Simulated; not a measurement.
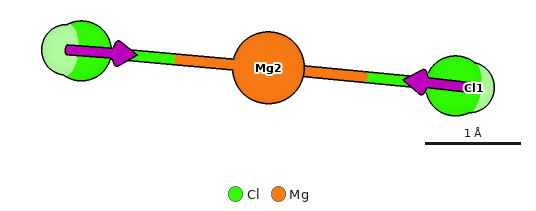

This is a relaxation of MgCl₂ (coarse preliminary run). The starting structure is drawn faded, the final one solid; purple arrows show the displacements, magnified 5 times. The two geometries are superimposed by the best rigid fit.

The picture is a ball-and-stick view, seen at a tilt.

The start comes from a force field.

These are results of an electronic-structure code, RKS PBE-D4/def2-SVP, not measurements.

Input
```yaml
crystal:
  periodic: [false, false, false]
  atoms:
    - {symbol: Cl, position_ang: [0.509300, 2.222400, 0.511500]}
    - {symbol: Mg, position_ang: [-0.011400, -0.009100, -0.004300]}
    - {symbol: Cl, position_ang: [-0.508900, -2.278100, -0.520400]}
basis:
  gaussian: {orbitals: def2-SVP}
hamiltonian: {xc: pbe, dispersion: d4}
relax: {f_tol: 0.03, max_steps: 200}
```

What did the optimiser do to the structure, and how much energy did it gain?

Answer. Cl3 moves most after the best rigid fit: 0.17 Å. Largest moves by element: Cl 0.17 Å, Mg 0.01 Å. Near-neighbour distances that change, for instance: Mg2–Cl3 2.380 → 2.201 Å, Cl1–Mg2 2.349 → 2.201 Å. Over 2 geometry steps the energy falls by 6.37 kcal/mol. Largest force component: 1.6 eV/Å at the start, 0.022 eV/Å at the end.

Timing: the run behind this (3 atoms in its input) needed 2.2 s (wall time) on 2 threads (processor not recorded). The program was a development build.
